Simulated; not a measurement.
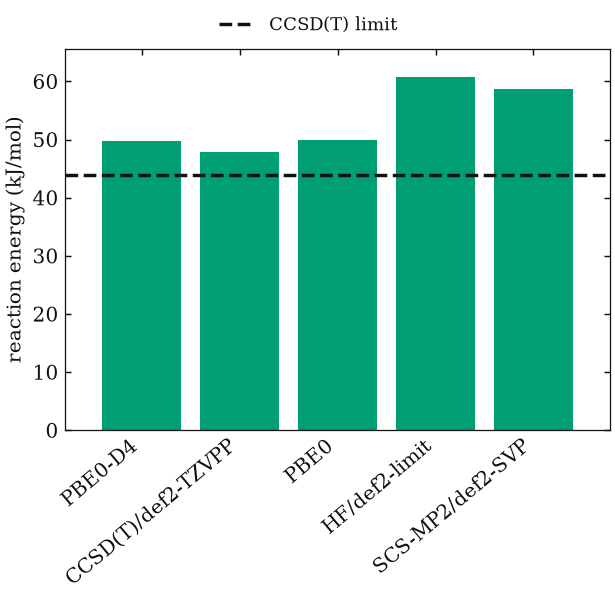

Electronic reaction energy of GeClF₃ ([F][Ge]([F])([F])[Cl]) + CH₄ (C) → CH₃F₃Ge ([CH3][Ge]([F])([F])[F]) + HCl (Cl) (SMILES in brackets) at several levels (functionals in def2-TZVPP unless a basis is named), isolated molecules at PBE0-D4 triple-zeta geometries, minima by their frequencies, no zero-point or thermal terms. The line is frozen-core CCSD(T) at the basis limit (MP2 extrapolated from triple and quadruple zeta, plus CCSD(T) less MP2 in a smaller set). No dispersion term is added to PBE0. The distance of CCSD(T)/def2-TZVPP and SCS-MP2/def2-SVP to the limit includes basis error.

Q: What range do the values span, the line included?

A: From 43.9 kJ/mol (CCSD(T) limit) to 60.7 kJ/mol (HF/def2-limit).

Q: Give the values.

A:
| level | kJ/mol | less CCSD(T) limit |
| --- | --- | --- |
| PBE0-D4 | 49.8 | 5.9 |
| CCSD(T)/def2-TZVPP | 47.8 | 4.0 |
| PBE0 | 49.9 | 6.1 |
| HF/def2-limit | 60.7 | 16.8 |
| SCS-MP2/def2-SVP | 58.7 | 14.8 |
| CCSD(T) limit | 43.9 | 0.0 |

Known limits of this run: no scalar relativity up to krypton; outer-core shells are correlated without core-valence functions, which makes the correlated values less sure.
